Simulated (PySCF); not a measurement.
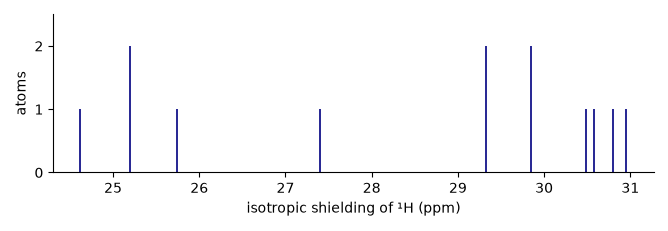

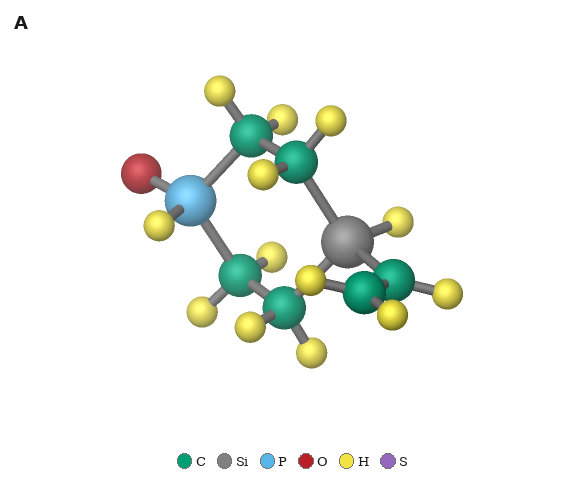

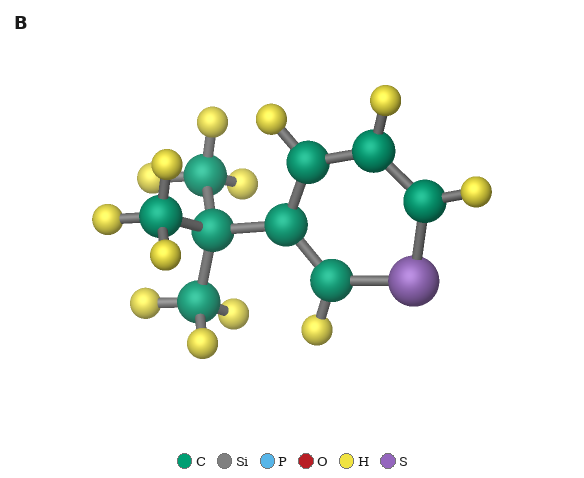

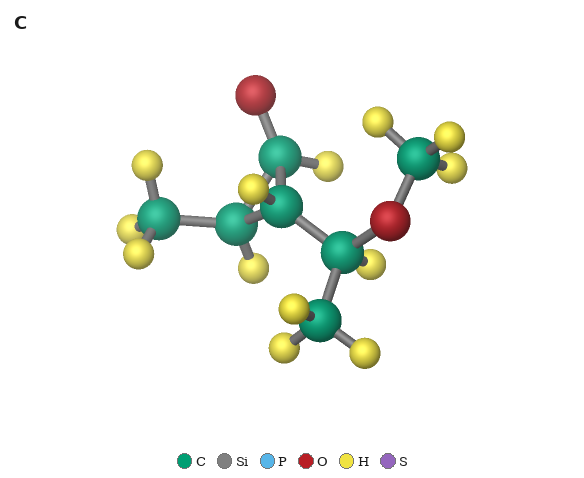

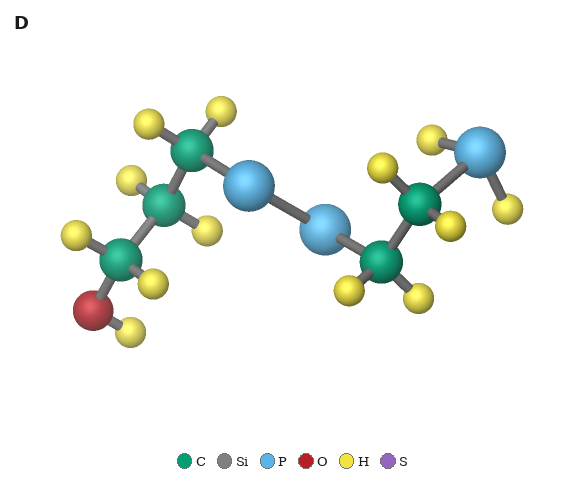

The sticks are computed shieldings of one of the molecules, for one fixed geometry (GFN2-xTB) with near-equal lines merged to their mean. Low shielding means a high chemical shift. Method: GIAO PBE0/pcSseg-1 NMR shielding, non-relativistic, gas phase (PySCF 2.14.0).

> Which molecule gives this pattern?

A, `C=C[Si@H]1CC[P@H](=O)CC1`. Its 13 H atoms give lines at 24.62, 25.20 (2 atoms), 25.74, 27.39, 29.32 (2 atoms), 29.85 (2 atoms), 30.48, 30.58, 30.80, 30.95 ppm.

The geometry is semi-empirical. Around P, Si such bond lengths and angles can be off by a tenth of an ångström or more and by several degrees, and values that hang on the shape move with them.

Run times: 4 timed runs behind this (PBE0/pcSseg-1 NMR shielding; inputs of 22 to 23 atoms) needed 44 to 76 s of wall time each, on one thread of Arm Neoverse V1. The hosts were shared with other jobs, which can slow a run.
